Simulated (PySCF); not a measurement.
# Single-point calculation, with input and output: AlH3 (charge −1)

System: AlH3, charge −1, multiplicity 2.
Method: RPA (PBE)/SBKJC, UKS, core potentials sbkjc (PySCF 2.14.0).

A bond length was changed on purpose from its optimised value.

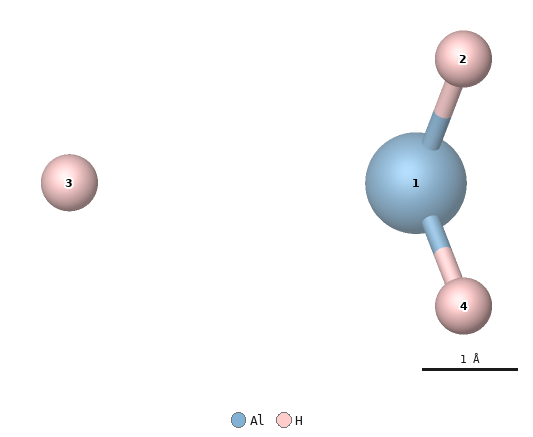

Fig. 1: The input geometry (ball-and-stick view, seen at an oblique angle; atoms are numbered from 1 in the order of the input). Sticks mark near contacts. Bond lengths as drawn: Al–H 1.68 Å.

**The input (job.py)**
```python
from pyscf import gto, dft
from pyscf.gw.urpa import URPA

system = gto.Mole()
system.atom = '''
Al     2.392061     3.443884    -1.391933
H      3.588220     4.008383     1.502561
H     -2.551338    -1.292308     0.095431
H      4.660318     1.590233    -2.639964
'''
system.spin = 1
system.basis = 'sbkjc'
system.unit = 'bohr'
system.ecp = {'Al': 'sbkjc'}
system.verbose = 3
system.max_memory = 1860
system.charge = -1
system.build()

myscf = dft.UKS(system, xc='pbe')
myscf.conv_tol = 1e-10
myscf.grids.level = 5
myscf.kernel()
if not myscf.converged:
    myscf = myscf.newton().run(myscf.mo_coeff, myscf.mo_occ)

rpa = URPA(myscf)
rpa.kernel()
e_exx = myscf.to_hf().energy_tot(myscf.make_rdm1())
e_final = e_exx + rpa.e_corr
print('Final energy', e_final)
```

Run as:
```bash
OMP_NUM_THREADS=1 python job.py
```

**The program's output**
```
WARN: HOMO -0.117476781480779 >= LUMO -0.117476781480779

SCF not converged.
SCF energy = -3.64183771796565 after 50 cycles  <S^2> = 0.92280232  2S+1 = 2.16592
converged SCF energy = -3.64817920053862  <S^2> = 0.86313286  2S+1 = 2.1101022

WARN: Even tempered Gaussians are generated as DF auxbasis for  Al H

E(URPA) = -3.60722795831949  E_corr = -0.133089156498525  E_hf = -3.47413880182096
Final energy -3.6074674379978857
```

**Key numbers**

```json
{"quantity": "outcome", "value": "converged"}
{"quantity": "total energy", "value": "−3.607467 hartree"}
{"quantity": "SCF energy", "value": "−3.648179 hartree"}
{"quantity": "correlation energy", "value": "−0.133089 hartree"}
{"quantity": "basis functions", "value": "14"}
{"quantity": "⟨S²⟩", "value": "0.863"}
{"quantity": "hardware", "value": "1 thread of Arm Neoverse V1, 24 GiB of memory available, shared host"}
{"quantity": "wall time", "value": "15 s"}
{"quantity": "peak memory", "value": "0.32 GiB"}
```

**Notes**

The record of the run, not the program, notes: dipole of an ion depends on the origin; spin contamination. ⟨S²⟩ is 0.86 against 0.75 for a pure state: the solution is spin-contaminated.
